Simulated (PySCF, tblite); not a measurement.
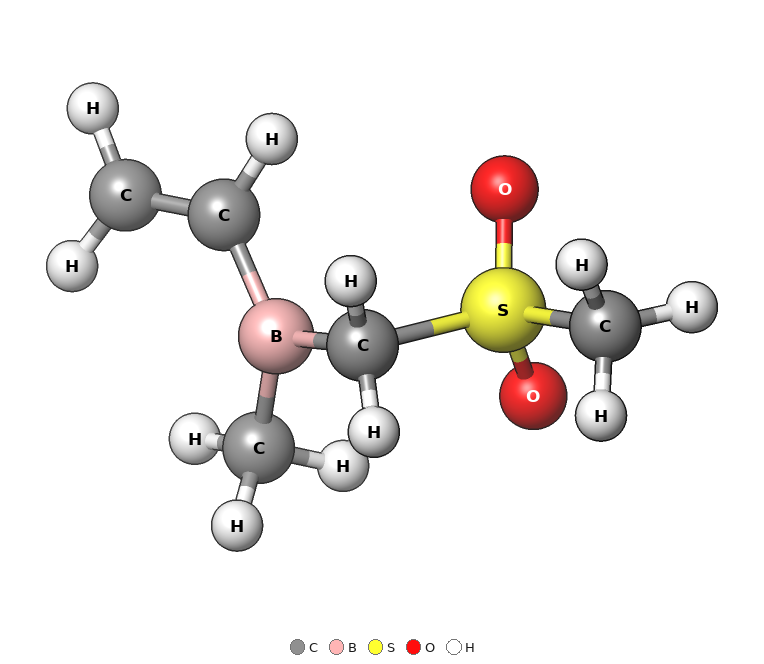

Ball-and-stick drawing of a structure. Every bond is drawn as one stick, whatever its order.

The computed structure is the end point of a GFN2-xTB optimisation. A GFN2-xTB frequency run at this geometry shows a minimum.

Description:

Formula C5H11BO2S. SMILES: `C=CB(C)CS(C)(=O)=O`. It has no ring. Among its groups: alkene, sulfone. This geometry has C1 symmetry. Coordination: 2 C trigonal planar; 1 B trigonal planar; 3 C tetrahedral; 1 S tetrahedral.

More results for the same structure follow; atom numbers are the same in all pictures, views and colours differ.

**Geometry**

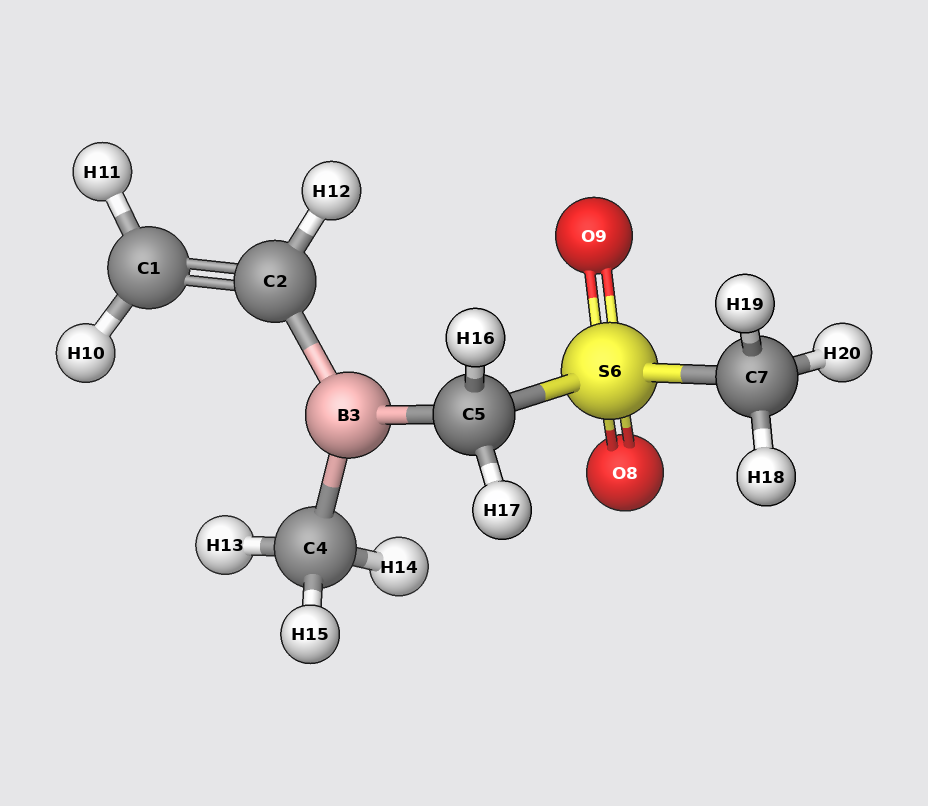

The atoms are numbered. A GFN2-xTB frequency run at this geometry shows a minimum.

Estimate the angles C2–C1–H10, C2–C1–H11, C2–B3–C4, C2–B3–C5, B3–C4–H14, B3–C5–S6, B3–C5–H16, B3–C5–H17, C4–B3–C5, C5–S6–O8, C5–S6–O9, C7–S6–O9.

| angle | degrees |
| --- | --- |
| C2–C1–H10 | 121.6 |
| C2–C1–H11 | 122.7 |
| C2–B3–C4 | 124.1 |
| C2–B3–C5 | 117.9 |
| B3–C4–H14 | 106.4 |
| B3–C5–S6 | 103.0 |
| B3–C5–H16 | 116.1 |
| B3–C5–H17 | 115.9 |
| C4–B3–C5 | 117.8 |
| C5–S6–O8 | 109.8 |
| C5–S6–O9 | 109.7 |
| C7–S6–O9 | 107.7 |

**NMR shielding**

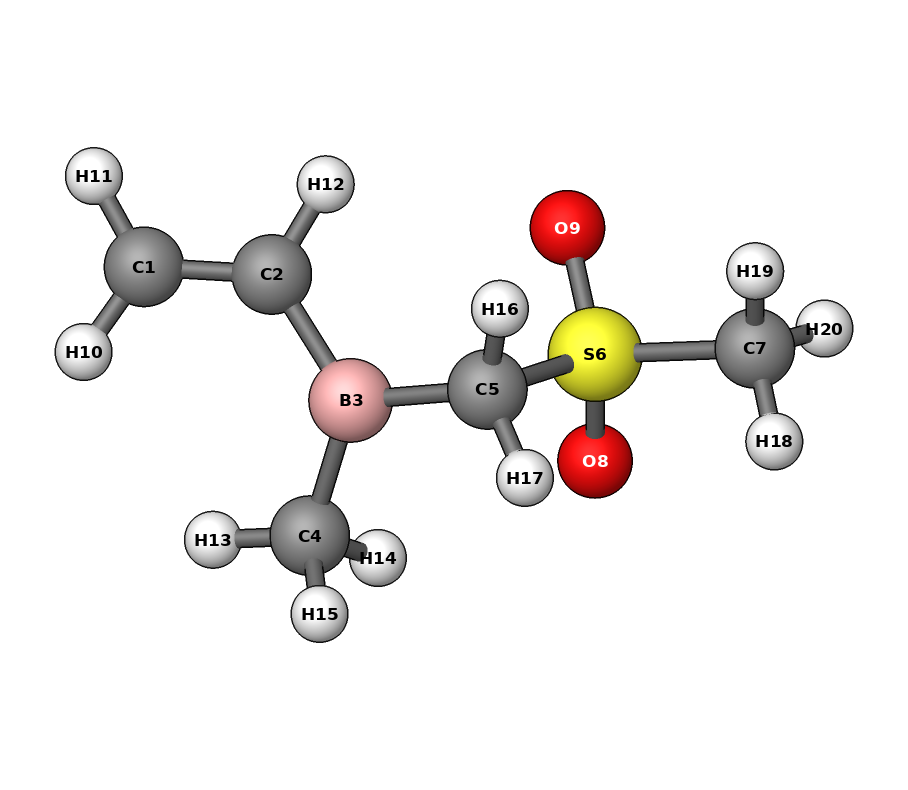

A GFN2-xTB frequency run at this geometry shows a minimum. Properties computed with GIAO PBE0/pcSseg-1 NMR shielding, non-relativistic, gas phase (PySCF 2.14.0). Principal shieldings σ11 ≤ σ22 ≤ σ33, span Ω = σ33 − σ11, skew κ = 3(σiso − σ22)/Ω.

Question: Which O atom has the most anisotropic shielding?

Answer: O8, with a span of 149 ppm.

Give the shielding tensors of the O atoms.

```csv
atom,σ11,σ22,σ33,σiso,Ω,κ
O8,32.2,90.7,180.9,101.3,148.6,0.21
O9,37.7,87.4,171.7,98.9,134.0,0.26
```

Shieldings and span in ppm.

**Electronic properties**

A GFN2-xTB frequency run at this geometry shows a minimum. Properties computed with PBE0/pcSseg-1, gas phase (PySCF 2.14.0).

Predict the main results.

- dipole moment: 4.03 D
- HOMO energy (Kohn–Sham orbital): −8.02 eV
- LUMO energy (Kohn–Sham orbital): −1.86 eV
- HOMO–LUMO gap: 6.15 eV

**Quadrupole coupling**

A GFN2-xTB frequency run at this geometry shows a minimum. Electric field gradients from the ground-state density, PBE0/pcSseg-1 (PySCF 2.14.0), non-relativistic apart from any core potentials.

Give the largest field-gradient component, the quadrupole coupling constant and the asymmetry for 11B at B3 (Q = 40.59 mb), 33S at S6 (Q = −67.81 mb), 17O at O8 (Q = −25.6 mb), 17O at O9 (Q = −25.6 mb).

| atom | V_zz (a.u.) | e²qQ/h (MHz) | η |
| --- | --- | --- | --- |
| B3 | 0.554 | 5.28 | 0.17 |
| S6 | −0.182 | 2.90 | 0.73 |
| O8 | 1.353 | −8.14 | 0.05 |
| O9 | 1.349 | −8.12 | 0.05 |

**Charges**

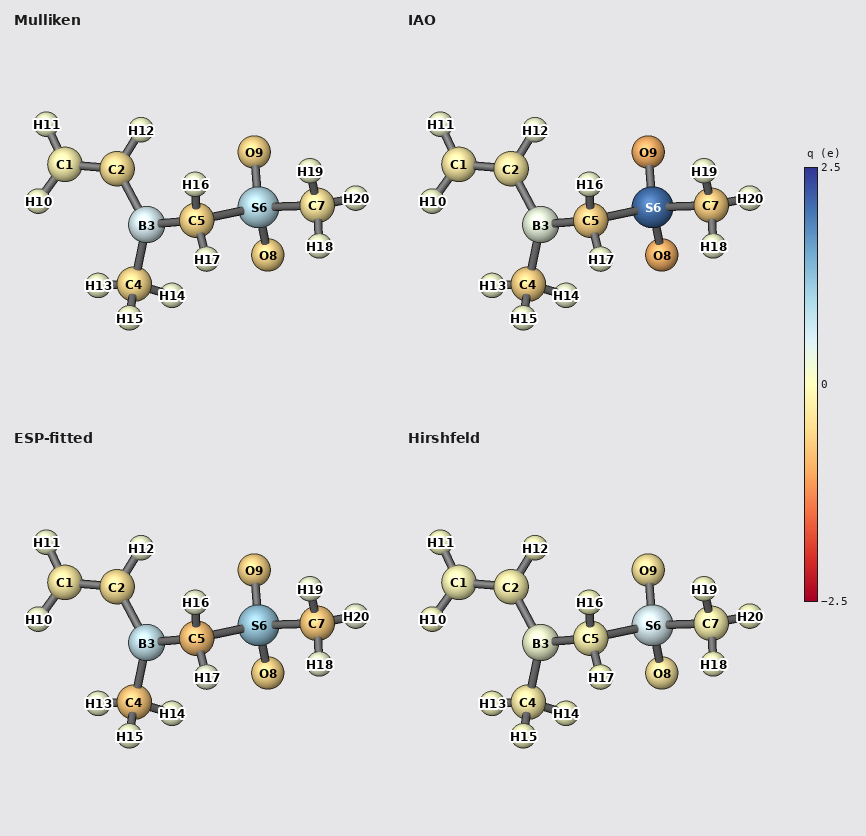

Atomic charges of one calculation by 4 schemes, on one colour scale. A GFN2-xTB frequency run at this geometry shows a minimum. Computed with PBE0/pcSseg-1 (PySCF 2.14.0).

Question: On which atom do the schemes disagree most?

Answer: On S6 (from 0.53 to 2.00 e).

List the charges (e), one line for each set of equivalent atoms.

| atom | Mulliken | IAO | ESP-fitted | Hirshfeld |
| --- | --- | --- | --- | --- |
| C1 | −0.12 | −0.24 | −0.27 | −0.06 |
| C2 | −0.40 | −0.27 | −0.41 | −0.12 |
| B3 | 0.54 | 0.29 | 0.72 | 0.18 |
| C4 | −0.51 | −0.58 | −0.70 | −0.20 |
| C5 | −0.55 | −0.60 | −0.76 | −0.15 |
| S6 | 0.86 | 2.00 | 1.14 | 0.53 |
| C7 | −0.34 | −0.63 | −0.67 | −0.12 |
| O8 | −0.54 | −0.90 | −0.55 | −0.31 |
| O9 | −0.53 | −0.90 | −0.55 | −0.32 |
| H10 | 0.12 | 0.14 | 0.14 | 0.05 |
| H11 | 0.12 | 0.15 | 0.17 | 0.05 |
| H12 | 0.13 | 0.16 | 0.17 | 0.04 |
| H13 | 0.12 | 0.14 | 0.16 | 0.04 |
| H14 | 0.17 | 0.19 | 0.18 | 0.05 |
| H15 | 0.13 | 0.15 | 0.15 | 0.04 |
| H16 | 0.16 | 0.17 | 0.20 | 0.05 |
| H17 | 0.16 | 0.17 | 0.22 | 0.05 |
| H18 | 0.15 | 0.17 | 0.20 | 0.06 |
| H19 | 0.15 | 0.17 | 0.21 | 0.06 |
| H20 | 0.17 | 0.19 | 0.23 | 0.07 |

Mulliken values depend strongly on the basis set and can even reverse the polarity of a bond. The geometry is semi-empirical. Around B such bond lengths and angles can be off by a tenth of an ångström or more and by several degrees, and values that hang on the shape move with them.

Wall-clock with 20 atoms in the input: PBE0/pcSseg-1 NMR shielding in PySCF, 58 s, on one thread of Arm Neoverse V1. Time covers all that its run computed. The hosts were shared with other jobs.
